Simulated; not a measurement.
**Single-point calculation, with input and output: CH6ClSi2**

- system: CH6ClSi2, multiplicity 2
- method: PBE0/def2-SVP, UKS, dispersion D4

The geometry was optimised with PBE0/def2-SVP.

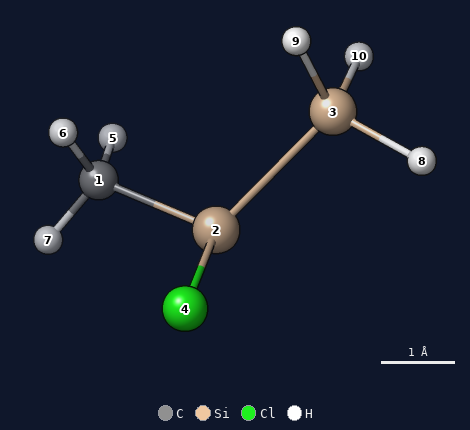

Figure 1. The input geometry (ball-and-stick view, seen at a tilt; atoms are numbered from 1 in the order of the input).

**Input**
```yaml
crystal:
  periodic: [false, false, false]
  atoms:
    - {symbol: C, position_ang: [-0.817479, 1.382122, -0.761880]}
    - {symbol: Si, position_ang: [-0.389447, -0.449920, -0.761324]}
    - {symbol: Si, position_ang: [1.255686, -1.076794, 0.790135]}
    - {symbol: Cl, position_ang: [-2.125662, -1.531242, -0.324102]}
    - {symbol: H, position_ang: [0.079546, 1.981570, -0.982798]}
    - {symbol: H, position_ang: [-1.213237, 1.686804, 0.220865]}
    - {symbol: H, position_ang: [-1.580245, 1.601584, -1.524335]}
    - {symbol: H, position_ang: [1.493238, -2.546995, 0.681586]}
    - {symbol: H, position_ang: [0.857554, -0.749143, 2.196786]}
    - {symbol: H, position_ang: [2.523145, -0.349188, 0.467767]}
basis:
  gaussian: {orbitals: def2-SVP}
magnetization: {spin_polarized: true, initial_magnetization: 1}
hamiltonian: {xc: pbe0, dispersion: d4}
```

Machine: 1 thread of AMD EPYC (Zen 5), 32 GiB of memory available, shared host.

Run as:
```bash
dft run molecule.yaml --threads 1 --pin off --max-ram 3480MiB --events-out events.jsonl --progress --plain --runs-dir runs
```

**The program's output**
```
Functional definition: PBE0
  name "PBE0"
  parameter a = 0.25
  parameter kappa = 0.804
  parameter beta = 0.06672455060314922
  exchange = (1 - a)*pbe_x(kappa = kappa, mu = beta*pi^2/3) + a*exact_x
  correlation = pbe_c(beta = beta)
951 factors; integrals over basis functions are off by at most 1.2e-3 eV
mean field evaluation 1: about -29387.0491 eV, gradient 2.8e1 eV
mean field evaluation 2: about -29385.3339 eV, gradient 3.2e1 eV
mean field evaluation 4: about -29391.1384 eV, gradient 9.8e-1 eV
mean field evaluation 8: about -29391.2185 eV, gradient 1.1e-1 eV
mean field evaluation 16: about -29391.2186 eV, gradient 2.1e-4 eV
mean field -29391.21861471 eV, -1080.1073620072 hartree, gradient 5.9e-5 eV, S^2 0.752711; 0 other end points of the search recorded, 0 dependent functions left out
reference -29391.21864333 eV, -1080.1073630587 hartree; 29, 28 occupied and 69, 70 virtual orbitals, 951 factors
Total energy: -29391.43769365 eV, -1080.1154130096 hartree
```

**Results in brief**

- outcome: converged
- total energy: −1080.115413 hartree
- SCF energy: −1080.107363 hartree
- dispersion energy: −0.008050 hartree
- basis functions: 98
- ⟨S²⟩: 0.753
- SCF solution under orbital rotations: stable
- wall time: 2.1 s
- peak memory: 0.28 GiB
